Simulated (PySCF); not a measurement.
# C₇H₆BF₂+: a tour of settings

Which settings matter for C₇H₆BF₂+ (`[CH2+]c1cccc(B(F)F)c1`)?

Computed with PySCF 2.14.0, with density-fitted response routines of our own, on a single molecule, in the gas phase or a continuum. Atoms count from 0, in the outputs and in this text.

### Step 1. Starting geometry

16 atoms, charge 1, multiplicity 1; geometry from: GFN2-xTB.

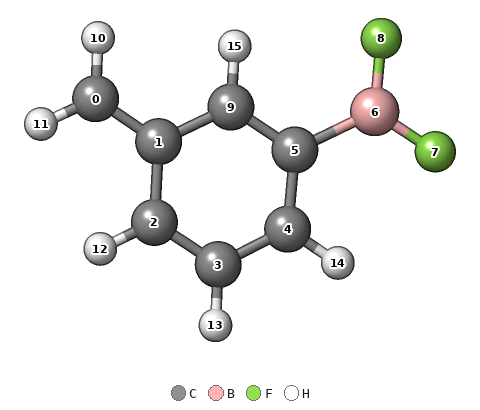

As it starts; carbon grey, boron pink, fluorine green, hydrogen white, atoms numbered; sticks join atoms by distance.

### Step 2. NMR shieldings: PBE0/pcSseg-1

Job settings and geometry (Å):

```
{"job": {"kind": "nmr", "xc": "PBE0", "basis": "pcSseg-1", "pop": false, "scf": {"guess": "random", "max_cycle": 51}}, "charge": 1, "multiplicity": 1}
C      2.432582    -0.978077     0.158664
C      1.269790    -0.268436     0.075502
C      1.284669     1.168642     0.021864
C      0.107640     1.864000    -0.066187
C     -1.111025     1.177063    -0.102037
C     -1.180350    -0.232657    -0.051722
B     -2.582812    -0.979455    -0.095320
F     -3.699667    -0.315940    -0.175371
F     -2.646450    -2.280438    -0.051282
C     -0.000209    -0.940671     0.036414
H      2.434773    -2.058408     0.196908
H      3.394528    -0.485176     0.188211
H      2.235130     1.681486     0.052463
H      0.111308     2.942918    -0.107906
H     -2.035792     1.734979    -0.169430
H     -0.021713    -2.020885     0.077820
```

With the program's defaults for keys left out, this is: GIAO PBE0/pcSseg-1 NMR shielding, non-relativistic, gas phase.

Started as:

```console
$ OMP_NUM_THREADS=1 python probes_run.py task.json out
```

This one command runs all jobs of the session in turn.

Standard output:

```text
start from random orthonormal orbitals
final grid: 145104 points
cycle   1  E = -390.1499402594  dE = -2.907e+02  |g| = 2.077e+01  |ddm| = 1.132e+03
cycle   2  E = -267.0975450491  dE =  1.231e+02  |g| = 1.719e+01  |ddm| = 4.360e+01
cycle   3  E = -395.1422359631  dE = -1.280e+02  |g| = 1.286e+01  |ddm| = 5.144e+01
cycle   4  E = -457.8384231238  dE = -6.270e+01  |g| = 8.702e+00  |ddm| = 3.742e+01
cycle   5  E = -436.1447877363  dE =  2.169e+01  |g| = 1.201e+01  |ddm| = 4.398e+01
cycle   6  E = -491.6267348918  dE = -5.548e+01  |g| = 3.502e+00  |ddm| = 3.620e+01
cycle   7  E = -484.2794180692  dE =  7.347e+00  |g| = 4.315e+00  |ddm| = 8.261e+00
cycle   8  E = -493.7823967546  dE = -9.503e+00  |g| = 9.854e-01  |ddm| = 8.205e+00
cycle   9  E = -493.6462080613  dE =  1.362e-01  |g| = 1.265e+00  |ddm| = 2.214e+00
cycle  10  E = -494.1036690613  dE = -4.575e-01  |g| = 1.884e-01  |ddm| = 1.207e+00
cycle  11  E = -494.1077635743  dE = -4.095e-03  |g| = 1.593e-01  |ddm| = 3.545e-01
cycle  12  E = -494.1134672464  dE = -5.704e-03  |g| = 3.776e-02  |ddm| = 1.396e-01
cycle  13  E = -494.1137992232  dE = -3.320e-04  |g| = 1.159e-02  |ddm| = 4.038e-02
cycle  14  E = -494.1138317076  dE = -3.248e-05  |g| = 3.647e-03  |ddm| = 1.098e-02
cycle  15  E = -494.1138354415  dE = -3.734e-06  |g| = 1.194e-03  |ddm| = 5.103e-03
cycle  16  E = -494.1138357678  dE = -3.263e-07  |g| = 8.648e-04  |ddm| = 1.732e-03
cycle  17  E = -494.1138359303  dE = -1.625e-07  |g| = 2.154e-04  |ddm| = 7.200e-04
cycle  18  E = -494.1138359440  dE = -1.376e-08  |g| = 1.036e-04  |ddm| = 4.274e-04
cycle  19  E = -494.1138359465  dE = -2.431e-09  |g| = 3.998e-05  |ddm| = 1.203e-04
cycle  20  E = -494.1138359468  dE = -3.411e-10  |g| = 1.414e-05  |ddm| = 5.063e-05
converged SCF energy = -494.1138359468

GIAO shielding tensors (ppm)
atom      isotropic    diamagn.    paramagn.     s11        s22        s33       span
  0 C      -27.207     249.716    -276.922   -138.069    -93.435    149.883    287.952
  1 C       39.448     263.093    -223.644    -56.025    -10.080    184.449    240.474
  2 C       20.022     251.401    -231.380    -88.044    -14.775    162.884    250.928
  3 C       45.465     254.006    -208.541    -62.444     20.451    178.389    240.833
  4 C        3.282     253.270    -249.989   -116.782    -49.297    175.923    292.705
  5 C       45.262     257.306    -212.044    -51.158      2.734    184.211    235.370
  6 B       78.711     196.453    -117.742     75.174     79.427     81.531      6.357
  7 F      250.622     465.202    -214.580     70.662    292.829    388.376    317.714
  8 F      253.170     466.776    -213.605     74.381    297.047    388.084    313.703
  9 C       13.099     252.705    -239.606   -100.284    -21.897    161.478    261.762
 10 H       22.024      28.224      -6.200     16.753     22.065     27.253     10.500
 11 H       22.031      27.592      -5.561     16.949     22.160     26.984     10.036
 12 H       22.655      30.687      -8.032     20.176     21.289     26.499      6.323
 13 H       22.968      28.702      -5.734     19.992     22.771     26.140      6.148
 14 H       21.812      30.084      -8.271     18.712     19.072     27.654      8.942
 15 H       22.279      32.901     -10.621     19.123     19.706     28.010      8.887
```

It took 47 s on 1 thread of Arm Neoverse V1, shared host; peak memory 0.82 GiB.

Despite a poor start guess, the SCF converged in 20 cycles.

Shifts follow as δ = σ(reference) − σ, with reference shieldings (ppm) from runs at the same level and on the same kind of geometry: ¹H TMS 31.72, ¹³C TMS 186.9, ¹⁹F CFCl3 170.9, ¹¹B BF3·OEt2 100.1. The references are single molecules in the gas phase, so shifts against H2O, NH3, PH3, H3PO4 or CFCl3 are not on the usual liquid scales and can be off by tens of ppm. Atoms listed in one row are averaged.

```csv
atoms,environment,σ (ppm),δ (ppm)
C0,carbocation centre,-27.2,214.1
C4,aromatic CH,3.3,183.6
C9,aromatic CH,13.1,173.8
C2,aromatic CH,20.0,166.9
C1,substituted aromatic carbon,39.4,147.5
C5,substituted aromatic carbon,45.3,141.7
C3,aromatic CH,45.5,141.5
H14,hydrogen on an aromatic CH,21.81,9.90
"H10, H11",hydrogen on a carbocation centre,22.03,9.69
H15,hydrogen on an aromatic CH,22.28,9.44
H12,hydrogen on an aromatic CH,22.65,9.06
H13,hydrogen on an aromatic CH,22.97,8.75
B6,"boron bonded to C, 2 F",78.7,21.4
"F7, F8",fluorine bonded to B,251.9,-81.0
```

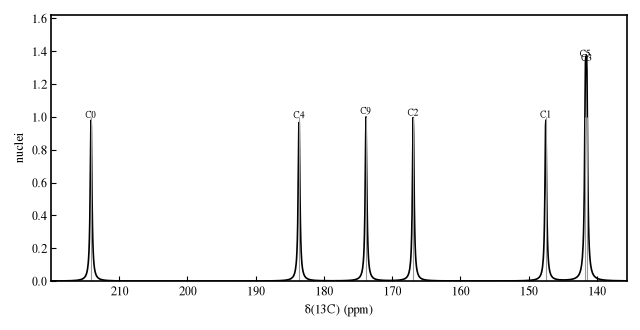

¹³C lines at the computed shifts, without couplings. Lines are broadened to a width of 0.29 ppm (Lorentzian).

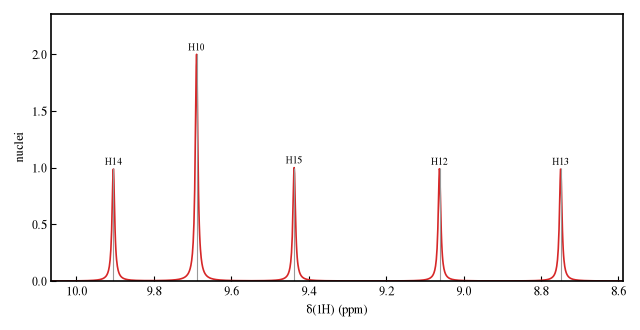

¹H lines at the computed shifts, without couplings. Lines are broadened to a width of 0.01 ppm (Lorentzian).

Ring of atoms C1, C2, C3, C4, C5, C9: NICS(0) -1.2, NICS(1) -7.0, NICS(1)zz -14.8 ppm (means of both faces).

### Step 3. TDDFT and polarisability: HSE06/def2-SVPD

The job, as its differences from that of step 2:

```diff
@@ -1,2 +1,2 @@
-{"job": {"kind": "nmr", "xc": "PBE0", "basis": "pcSseg-1", "pop": false, "scf": {"guess": "random", "max_cycle": 51}}, "charge": 1, "multiplicity": 1}
+{"job": {"kind": "uv", "xc": "HSE06", "basis": "def2-SVPD", "nstates": 25, "ntriplets": 5, "tda": true, "scf": {"level_shift": 0.9, "diis": false, "max_cycle": 54}}, "charge": 1, "multiplicity": 1}
 C      2.432582    -0.978077     0.158664
```

Level: TDA HSE06/def2-SVPD, vertical, gas phase, core orbitals frozen in the response.

Standard output:

```text
final grid: 145104 points
cycle   1  E = -493.5520103664  dE =  1.961e+00  |g| = 1.036e+00  |ddm| = 1.114e+01
cycle   2  E = -493.8196526463  dE = -2.676e-01  |g| = 3.940e-01  |ddm| = 8.394e+00
cycle   3  E = -493.8548890085  dE = -3.524e-02  |g| = 1.631e-01  |ddm| = 1.472e+00
cycle   4  E = -493.8631321186  dE = -8.243e-03  |g| = 8.183e-02  |ddm| = 8.034e-01
cycle   5  E = -493.8654784789  dE = -2.346e-03  |g| = 4.145e-02  |ddm| = 4.465e-01
cycle   6  E = -493.8662493275  dE = -7.708e-04  |g| = 2.410e-02  |ddm| = 2.289e-01
cycle   7  E = -493.8665339610  dE = -2.846e-04  |g| = 1.436e-02  |ddm| = 1.533e-01
cycle   8  E = -493.8666474979  dE = -1.135e-04  |g| = 9.205e-03  |ddm| = 9.189e-02
cycle   9  E = -493.8666967169  dE = -4.922e-05  |g| = 6.009e-03  |ddm| = 5.808e-02
cycle  10  E = -493.8667185366  dE = -2.182e-05  |g| = 4.063e-03  |ddm| = 3.677e-02
cycle  11  E = -493.8667287415  dE = -1.020e-05  |g| = 2.791e-03  |ddm| = 2.327e-02
cycle  12  E = -493.8667337410  dE = -5.000e-06  |g| = 1.958e-03  |ddm| = 1.514e-02
cycle  13  E = -493.8667362651  dE = -2.524e-06  |g| = 1.394e-03  |ddm| = 9.873e-03
cycle  14  E = -493.8667375961  dE = -1.331e-06  |g| = 1.007e-03  |ddm| = 6.618e-03
cycle  15  E = -493.8667382828  dE = -6.867e-07  |g| = 7.361e-04  |ddm| = 4.484e-03
cycle  16  E = -493.8667386458  dE = -3.630e-07  |g| = 5.444e-04  |ddm| = 3.110e-03
cycle  17  E = -493.8667387807  dE = -1.349e-07  |g| = 4.065e-04  |ddm| = 2.189e-03
cycle  18  E = -493.8667388984  dE = -1.177e-07  |g| = 3.062e-04  |ddm| = 1.568e-03
cycle  19  E = -493.8667389659  dE = -6.750e-08  |g| = 2.324e-04  |ddm| = 1.138e-03
cycle  20  E = -493.8667390051  dE = -3.925e-08  |g| = 1.775e-04  |ddm| = 8.366e-04
cycle  21  E = -493.8667390282  dE = -2.310e-08  |g| = 1.364e-04  |ddm| = 6.210e-04
cycle  22  E = -493.8667390419  dE = -1.374e-08  |g| = 1.054e-04  |ddm| = 4.649e-04
cycle  23  E = -493.8667390502  dE = -8.254e-09  |g| = 8.182e-05  |ddm| = 3.505e-04
cycle  24  E = -493.8667390552  dE = -5.001e-09  |g| = 6.378e-05  |ddm| = 2.658e-04
cycle  25  E = -493.8667390583  dE = -3.056e-09  |g| = 4.991e-05  |ddm| = 2.026e-04
cycle  26  E = -493.8667390601  dE = -1.882e-09  |g| = 3.920e-05  |ddm| = 1.551e-04
cycle  27  E = -493.8667390613  dE = -1.161e-09  |g| = 3.089e-05  |ddm| = 1.192e-04
cycle  28  E = -493.8667390613  dE = -3.661e-11  |g| = 2.441e-05  |ddm| = 9.192e-05
level shift removed, Fock matrix diagonalised once more
converged SCF energy = -493.8667390613

Static polarisability (au): isotropic 90.307, principal 48.191 93.952 128.779

Singlet excitations
state   eV       nm        f      main configurations
  1   3.3352    371.7   0.03853   H->L 0.96
  2   4.0184    308.5   0.00000   H-2->L 0.98
  3   4.9068    252.7   0.00017   H-3->L 0.98
  4   5.1458    240.9   0.33488   H-1->L 0.75, H->L+1 0.16
  5   5.7586    215.3   0.00000   H-4->L 0.95
  6   5.8573    211.7   0.00041   H-6->L 0.93
  7   6.2607    198.0   0.00245   H-5->L 0.99
  8   6.3125    196.4   0.00056   H-8->L 0.95
  9   6.3227    196.1   0.25920   H-1->L+1 0.32, H->L+1 0.21, H->L+2 0.19
 10   6.6150    187.4   0.19805   H-7->L 0.52, H-1->L+1 0.17, H->L+2 0.16
 11   6.7452    183.8   0.00751   H-2->L+1 0.80, H-9->L 0.17
 12   6.8873    180.0   0.00003   H-9->L 0.77, H-2->L+1 0.18
 13   7.0760    175.2   0.69187   H->L+1 0.47, H-1->L+1 0.24, H-1->L+2 0.09
 14   7.5073    165.2   0.00095   H-11->L 0.53, H-3->L+1 0.34, H-12->L 0.08
 15   7.7329    160.3   0.00098   H-3->L+1 0.60, H-11->L 0.31
 16   7.7778    159.4   0.22073   H-10->L 0.55, H->L+2 0.26, H-1->L+1 0.11
 17   7.8872    157.2   0.00012   H-2->L+2 0.87
 18   7.9326    156.3   0.38739   H-10->L 0.42, H->L+2 0.33, H-1->L+1 0.12
 19   8.1762    151.6   0.00003   H-4->L+1 0.86, H-12->L 0.09
 20   8.2236    150.8   0.00011   H-12->L 0.68, H-4->L+1 0.10, H-11->L 0.09
 21   8.3231    149.0   0.00001   H-13->L 0.64, H-14->L 0.25
 22   8.5764    144.6   0.06341   H-1->L+2 0.72, H-7->L 0.08
 23   8.6139    143.9   0.00031   H-6->L+1 0.88
 24   8.6828    142.8   0.00010   H->L+3 0.97
 25   8.8238    140.5   0.00353   H-3->L+2 0.93

Triplet excitations (Tamm-Dancoff, eV): 2.1371 2.4978 3.8698 4.2501 4.6115
```

Run time: 2.7 min. Hardware: 1 thread of Arm Neoverse V1, shared host; peak memory 1.3 GiB.

Despite no DIIS and a large level shift, the SCF converged in 28 cycles.

The orbitals next to the gap, with their largest atomic shares:

```csv
orbital,eV,atoms
HOMO−3,-15.16,"C4 15 %, C3 13 %, C5 12 %"
HOMO−2,-14.15,"C5 22 %, B6 14 %, F8 11 %"
HOMO−1,-13.61,"C4 21 %, C1 20 %, C0 18 %"
HOMO,-12.80,"C2 21 %, C3 21 %, C9 20 %"
LUMO,-9.49,"C0 34 %, C4 16 %, C9 12 %"
LUMO+1,-6.64,"C5 21 %, C9 17 %, C2 16 %"
LUMO+2,-5.55,"C1 19 %, C3 19 %, C4 16 %"
```

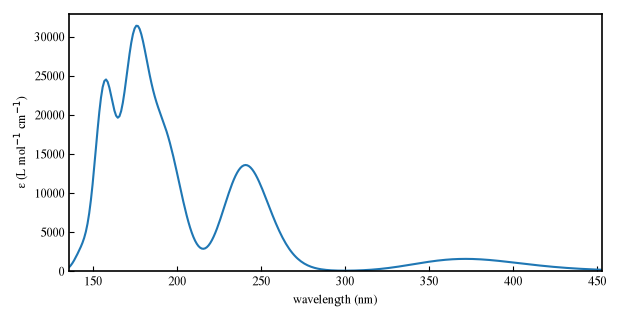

Absorption spectrum: each of the 25 states is a Gaussian band of 0.4 eV half-width at 1/e. Beyond the last state computed it falls off for lack of states.

Further results of this job:

```csv
property,computed
polarisability (Å³),13.38
HOMO–LUMO gap (eV),3.30
−ε(HOMO) (eV),12.80
```

(Part 1 of 2 ends here.)
